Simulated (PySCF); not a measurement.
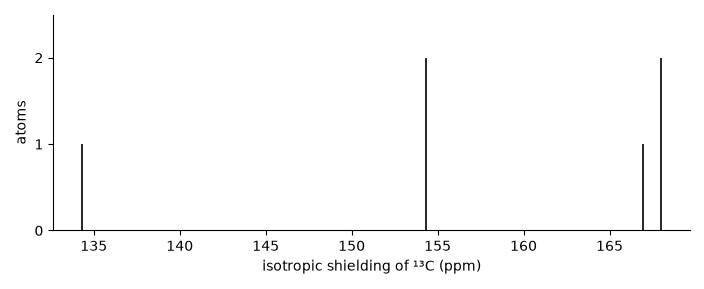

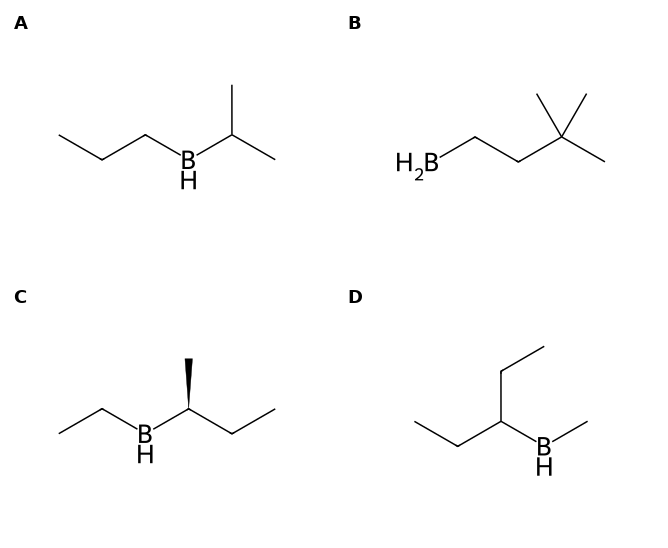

The sticks are computed shieldings of one of the molecules, for one fixed geometry (GFN2-xTB) with near-equal lines merged to their mean. Low shielding means a high chemical shift. Method: GIAO PBE0/pcSseg-1 NMR shielding, non-relativistic, gas phase (PySCF 2.14.0).

Which molecule gives this pattern?

Answer. D, `CBC(CC)CC`. Its 6 C atoms give lines at 134.3, 154.3 (2 atoms), 166.9, 168.0 (2 atoms) ppm.

The geometry is semi-empirical. Around B such bond lengths and angles can be off by a tenth of an ångström or more and by several degrees, and values that hang on the shape move with them.

Timing: 4 timed runs behind this (PBE0/pcSseg-1 NMR shielding; inputs of 22 atoms) needed 31 to 34 s of wall time each, on one thread of Arm Neoverse V1. The hosts were shared with other jobs, which can slow a run.
